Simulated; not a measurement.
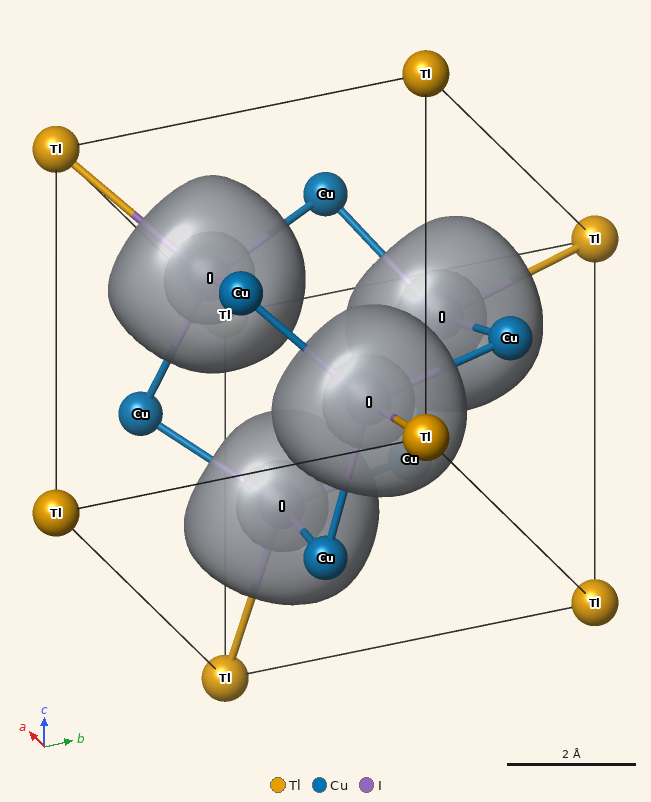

TlCu3I4. Isosurface of the electron localisation function at 0.55 (grey), seen at an oblique angle. Only the valence region is drawn (cores and ρ < 0.01 e/Å³ removed). Sticks mark near contacts.

Space group P-43m; a cell that goes back to a database of computed crystals (as listed there, or changed since), not necessarily the ambient phase; started from the CdHg3Te4-215 prototype, which need not be the ambient phase; computed without spin polarisation.

These are results of DFT, r2SCAN+rVV10, plane waves, PAW, not measurements.

```
CELL_PARAMETERS angstrom
6.40211 0.00000 0.00000
0.00000 6.40211 0.00000
0.00000 0.00000 6.40211
ATOMIC_POSITIONS crystal
Tl 0.00000 0.00000 0.00000
Cu 0.00000 0.50000 0.50000
Cu 0.50000 0.00000 0.50000
Cu 0.50000 0.50000 0.00000
I 0.28475 0.28475 0.28475
I 0.71525 0.71525 0.28475
I 0.28475 0.71525 0.71525
I 0.71525 0.28475 0.71525
```

Where are the electrons localised?

The surface consists of four regions wrapped around I (the valence shell of each), counted in one cell of 8 atoms. Any copies at cell faces, edges or corners count once.

Values along some short contacts:
Cu–I (2.67 Å): the ELF is about 0.55 at the midpoint. Tl–I (3.16 Å): the ELF is about 0.30 at the midpoint.

Cost: the r2SCAN+rVV10 relaxation behind this (8 atoms in its input) took 69 s on 4 threads of Arm Neoverse V1, with a peak memory of 1.5 GiB. The command was `dft run input.yaml --threads 4 --pin off --max-ram 4608MiB --backend cpu --events-out ev --progress --plain --runs-dir out`. The host was shared, and the program was a development build.
